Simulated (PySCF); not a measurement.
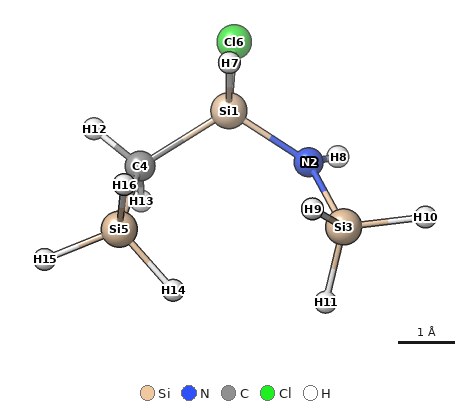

*The input geometry (ball-and-stick view, seen at a tilt; atoms are numbered from 1 in the order of the input).*

## CH10ClNSi3: geometry relaxation

CH10ClNSi3, computed with PBE0-D3(BJ)/def2-SVP geometry optimisation, gas phase (PySCF 2.14.0).

Input file:
```
{"job": {"xc": "PBE0", "basis": "def2-SVP", "d3": "d3bj", "grid": 2, "kind": "geom", "shake": 0.01}, "charge": 0, "multiplicity": 1}
Si     0.999900     1.043587     0.145234
N      0.822031    -0.013286     1.479342
Si    -0.580945    -0.820762     2.125019
C      0.661544     0.265861    -1.542231
Si    -1.174046    -0.268710    -1.847062
Cl     2.910420     1.685131     0.175396
H      0.152662     2.244468     0.370055
H      1.714826    -0.262625     1.911300
H     -1.726167    -0.033041     1.743025
H     -0.384476    -0.845589     3.597011
H     -0.646716    -2.194428     1.629440
H      0.922934     0.965467    -2.316205
H      1.244482    -0.597248    -1.677464
H     -1.534530    -1.397791    -0.978293
H     -1.324713    -0.657809    -3.245050
H     -2.068657     0.875460    -1.547373
```

The first line tells a small driver script what to run in PySCF; the rest is the geometry in Å.

Hardware: 1 CPU thread, shared host.

Launch command:
```bash
OMP_NUM_THREADS=1 python <driver script> task.json out
```

Log:
```
step   0  E = -1426.53648280  max force = 0.042294
step   1  E = -1426.54512214  max force = 0.007773
step   2  E = -1426.54573249  max force = 0.004356
step   3  E = -1426.54588305  max force = 0.000945
step   4  E = -1426.54594707  max force = 0.001348
step   5  E = -1426.54607934  max force = 0.003344
step   6  E = -1426.54622933  max force = 0.004268
step   7  E = -1426.54649862  max force = 0.003573
step   8  E = -1426.54710109  max force = 0.003406
step   9  E = -1426.54646773  max force = 0.004529
step  10  E = -1426.54732006  max force = 0.003487
step  11  E = -1426.54702872  max force = 0.009466
step  12  E = -1426.54778439  max force = 0.004019
step  13  E = -1426.54797218  max force = 0.002513
step  14  E = -1426.54815863  max force = 0.001363
step  15  E = -1426.54838558  max force = 0.003056
step  16  E = -1426.54852098  max force = 0.003359
step  17  E = -1426.54864276  max force = 0.001695
step  18  E = -1426.54869307  max force = 0.001139
step  19  E = -1426.54873442  max force = 0.000939
step  20  E = -1426.54876866  max force = 0.001341
step  21  E = -1426.54879618  max force = 0.001019
step  22  E = -1426.54881010  max force = 0.000412
optimisation converged
```

Trajectory as extended XYZ (Å, eV, eV/Å), 7 of the 23 frames kept, from step=0 to step=22:
```
16
Properties=species:S:1:pos:R:3:forces:R:3 step=0 energy=-38818.03491
Si    0.9999    1.0436    0.1452   -1.1392  -0.1254  -0.6209
N     0.8220   -0.0133    1.4793    0.3721  -0.3676   0.2824
Si   -0.5809   -0.8208    2.1250    1.3039   0.1508   0.3826
C     0.6615    0.2659   -1.5422   -2.1749   0.8390   1.1643
Si   -1.1741   -0.2687   -1.8471    1.1175   0.7497   0.4320
Cl    2.9104    1.6851    0.1754    1.3178   0.3798   0.0082
H     0.1527    2.2445    0.3701   -0.1552   0.0488  -0.1974
H     1.7148   -0.2626    1.9113   -0.2423   0.0046  -0.0810
H    -1.7262   -0.0330    1.7430   -0.9115   0.4167  -0.2676
H    -0.3845   -0.8456    3.5970   -0.2147  -0.0947   0.2184
H    -0.6467   -2.1944    1.6294   -0.3029  -0.6304  -0.1560
H     0.9229    0.9655   -2.3162    0.2258   0.7041  -0.6757
H     1.2445   -0.5972   -1.6775    1.2618  -1.6286  -0.1556
H    -1.5345   -1.3978   -0.9783   -0.1175  -0.3642   0.2784
H    -1.3247   -0.6578   -3.2450   -0.1385  -0.2117  -0.6369
H    -2.0687    0.8755   -1.5474   -0.2021   0.1290   0.0247
16
Properties=species:S:1:pos:R:3:forces:R:3 step=4 energy=-38818.29244
Si    1.4875    1.9157    0.4533   -0.0317  -0.0021   0.0693
N     1.3862    0.6599    1.6419   -0.0085   0.0221  -0.0042
Si   -0.0447   -0.0316    2.3583    0.0237   0.0271   0.0137
C     1.0856    1.3514   -1.2754   -0.0058  -0.0154  -0.0146
Si   -0.6869    0.7867   -1.5742    0.0185  -0.0007   0.0074
Cl    3.4623    2.5595    0.4789    0.0489   0.0083   0.0038
H     0.6252    3.0703    0.8325   -0.0091   0.0002  -0.0308
H     2.2851    0.3335    1.9875   -0.0063  -0.0366  -0.0283
H    -1.1841    0.8524    1.9674   -0.0036  -0.0147  -0.0057
H     0.0823   -0.0734    3.8473   -0.0100   0.0001   0.0033
H    -0.3286   -1.4211    1.8841   -0.0045  -0.0067   0.0048
H     1.3097    2.1818   -1.9676   -0.0093   0.0018  -0.0093
H     1.7638    0.5189   -1.5314    0.0110   0.0148  -0.0077
H    -0.9907   -0.4256   -0.7537   -0.0014   0.0000   0.0024
H    -0.8891    0.4461   -3.0152   -0.0062   0.0016  -0.0015
H    -1.6493    1.8656   -1.1939   -0.0057   0.0003  -0.0027
16
Properties=species:S:1:pos:R:3:forces:R:3 step=7 energy=-38818.30745
Si    1.4994    1.8733    0.4504   -0.1837  -0.0866  -0.0333
N     1.3009    0.5462    1.5469    0.0303   0.0523  -0.0583
Si   -0.1236    0.1071    2.4495   -0.0621  -0.0118   0.0338
C     1.1161    1.4620   -1.3309    0.0321   0.0405   0.0505
Si   -0.5733    0.6732   -1.5900   -0.0132  -0.0354   0.0031
Cl    3.4888    2.4430    0.5419    0.1285   0.0664   0.0249
H     0.6309    2.9991    0.8914    0.0326   0.0075   0.0303
H     2.1202   -0.0467    1.6571   -0.0159  -0.0234  -0.0116
H    -1.1546    1.1399    2.1347    0.0059   0.0044   0.0169
H     0.1326    0.0758    3.9231    0.0108   0.0181  -0.0082
H    -0.6582   -1.2360    2.0627    0.0311   0.0016  -0.0137
H     1.1716    2.3975   -1.9158    0.0119  -0.0227  -0.0033
H     1.8985    0.7885   -1.7197   -0.0146  -0.0217  -0.0182
H    -0.6369   -0.6535   -0.9029   -0.0035   0.0087  -0.0142
H    -0.8551    0.4737   -3.0444    0.0036   0.0035   0.0012
H    -1.6430    1.5470   -1.0143    0.0062  -0.0013   0.0002
16
Properties=species:S:1:pos:R:3:forces:R:3 step=11 energy=-38818.32187
Si    1.4616    1.8586    0.4388    0.4868   0.1879   0.0813
N     1.0299    0.4794    1.3702   -0.2255  -0.1123   0.1538
Si   -0.1622    0.2545    2.6334    0.2261   0.0041  -0.0238
C     1.1417    1.5515   -1.3719   -0.0449   0.0171  -0.0591
Si   -0.4346    0.5583   -1.6831    0.0479   0.0299   0.0179
Cl    3.5097    2.2901    0.7018   -0.3850  -0.1007  -0.1081
H     0.7274    3.0362    0.9718   -0.1002  -0.0610  -0.0475
H     1.5192   -0.3766    1.1171    0.0212  -0.0185  -0.0216
H    -1.0450    1.4541    2.7069    0.0261   0.0128  -0.0855
H     0.4840    0.0621    3.9665   -0.0422  -0.0334   0.0585
H    -0.9593   -0.9673    2.3144   -0.0639   0.0032   0.0432
H     1.0703    2.5267   -1.8788    0.0078   0.0501  -0.0862
H     1.9888    1.0168   -1.8338    0.0362   0.0069   0.0512
H    -0.2843   -0.8383   -1.1776    0.0126  -0.0150   0.0046
H    -0.7351    0.4922   -3.1462    0.0010   0.0254  -0.0048
H    -1.5975    1.1920   -0.9897   -0.0038   0.0035   0.0260
16
Properties=species:S:1:pos:R:3:forces:R:3 step=15 energy=-38818.35880
Si    1.3810    1.7991    0.4453   -0.1571  -0.0565  -0.0132
N     0.8453    0.3911    1.2974    0.0109   0.0468  -0.0253
Si   -0.0776    0.3083    2.7783   -0.0049  -0.0019   0.0370
C     1.1432    1.5721   -1.3919    0.0063   0.0374  -0.0010
Si   -0.3805    0.5477   -1.8169    0.0186  -0.0187  -0.0183
Cl    3.3901    2.1959    0.7904    0.1247   0.0134   0.0336
H     0.6171    2.9519    0.9885   -0.0209  -0.0068  -0.0118
H     1.1785   -0.5003    0.9360    0.0190   0.0032   0.0061
H    -0.7175    1.6411    2.9729    0.0001  -0.0040   0.0030
H     0.7537   -0.0057    3.9824    0.0098  -0.0052  -0.0132
H    -1.1234   -0.7531    2.6618    0.0012   0.0034  -0.0075
H     1.0597    2.5664   -1.8639    0.0275  -0.0058   0.0159
H     2.0397    1.0949   -1.8219   -0.0096  -0.0174  -0.0185
H    -0.1549   -0.8860   -1.4569   -0.0109   0.0102   0.0107
H    -0.6614    0.6181   -3.2843   -0.0107   0.0002   0.0045
H    -1.5786    1.0485   -1.0775   -0.0039   0.0016  -0.0021
16
Properties=species:S:1:pos:R:3:forces:R:3 step=18 energy=-38818.36716
Si    1.2906    1.8002    0.4406   -0.0152  -0.0111  -0.0089
N     0.7566    0.3877    1.2818    0.0586   0.0096   0.0302
Si   -0.0077    0.2825    2.8510   -0.0050  -0.0026  -0.0033
C     1.1660    1.5251   -1.3989    0.0226   0.0025  -0.0065
Si   -0.3990    0.6008   -1.9012   -0.0075   0.0019   0.0006
Cl    3.2734    2.2621    0.8966   -0.0097   0.0087  -0.0014
H     0.4671    2.9438    0.9110   -0.0088  -0.0076   0.0005
H     1.1329   -0.4890    0.9248   -0.0346  -0.0070  -0.0151
H    -0.5489    1.6354    3.1666    0.0018   0.0013  -0.0060
H     0.9406   -0.1313    3.9316   -0.0005   0.0007   0.0012
H    -1.1183   -0.7166    2.8142    0.0003   0.0001   0.0005
H     1.2042    2.5031   -1.9075    0.0018   0.0082   0.0087
H     2.0487    0.9602   -1.7446   -0.0082  -0.0065  -0.0038
H    -0.2905   -0.8399   -1.5188   -0.0010   0.0013   0.0045
H    -0.6037    0.6799   -3.3805    0.0037  -0.0038  -0.0002
H    -1.5977    1.1861   -1.2271    0.0017   0.0045  -0.0009
16
Properties=species:S:1:pos:R:3:forces:R:3 step=22 energy=-38818.37035
Si    1.2594    1.7951    0.4403    0.0147   0.0097   0.0041
N     0.7595    0.3771    1.2899   -0.0030  -0.0092   0.0059
Si    0.0372    0.2668    2.8782   -0.0005   0.0029  -0.0041
C     1.1763    1.4977   -1.3974   -0.0212   0.0006   0.0106
Si   -0.4109    0.6292   -1.9292    0.0054   0.0014  -0.0037
Cl    3.2144    2.3408    0.9243   -0.0039  -0.0026  -0.0017
H     0.3915    2.9178    0.8804    0.0002   0.0003   0.0000
H     1.0804   -0.5039    0.8930    0.0022   0.0031  -0.0055
H    -0.4617    1.6291    3.2218   -0.0010  -0.0002   0.0029
H     1.0047   -0.1820    3.9271    0.0004   0.0008  -0.0001
H    -1.0977   -0.7054    2.8611    0.0002  -0.0002  -0.0004
H     1.2610    2.4711   -1.9096    0.0053  -0.0052  -0.0068
H     2.0459    0.8976   -1.7151    0.0038  -0.0005   0.0001
H    -0.3864   -0.7994   -1.4906   -0.0013  -0.0002  -0.0007
H    -0.5591    0.6617   -3.4166   -0.0002   0.0003  -0.0001
H    -1.6005    1.2967   -1.3179   -0.0010  -0.0012  -0.0004
```

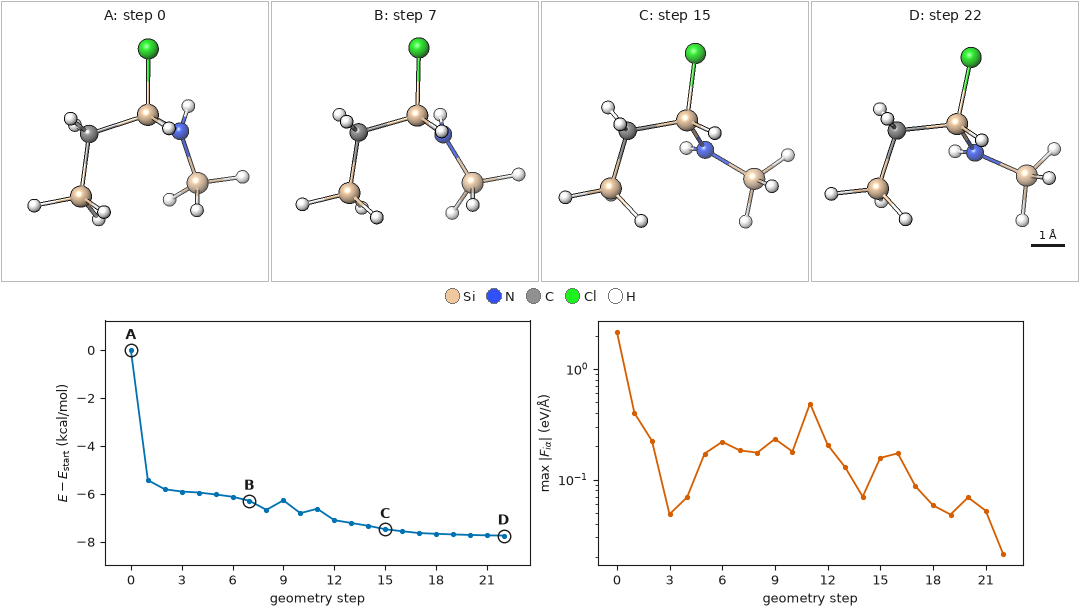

*Frames of the relaxation (ball-and-stick view, seen at a tilt) above the curves, on which the letters mark them (steps are counted from 0).*

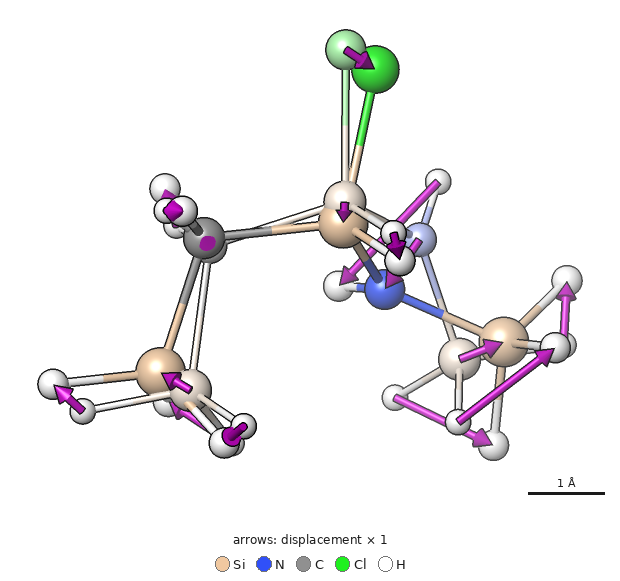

*Start (faint) and end (solid) with the displacements as pink arrows, at true length (ball-and-stick view, seen at a tilt). The two geometries are laid on each other by the best rigid fit.*

The energy falls by 7.74 kcal/mol in 22 geometry steps. Largest force component: 2.2 eV/Å at the start, 0.021 eV/Å at the end. The atom that moves furthest after the best rigid fit is H8 (1.93 Å). Largest moves by element: H 1.93 Å, N 0.81 Å, Si 0.64 Å, Cl 0.50 Å, C 0.27 Å. Distances before and after: Si1–Cl6 2.016 → 2.087 Å, C4–H13 1.050 → 1.103 Å, C4–Si5 1.936 → 1.886 Å, Si3–H9 1.442 → 1.491 Å. Among the angles that change: N2–Si3–H10 105.6° → 112.9°, N2–Si1–Cl6 106.5° → 111.8°, N2–Si1–C4 115.1° → 110.0°. (Atoms are counted from 1 in the order of the input.)

Results in brief:

| quantity | value |
| --- | --- |
| outcome | converged |
| total energy | −1426.548810 hartree |
| dipole moment | 1.51 D |
| point group | C1 |
| wall time | 5.9 min |
| peak memory | 0.78 GiB |

Hardware used: one thread of Arm Neoverse V2. The machine was shared with other jobs.
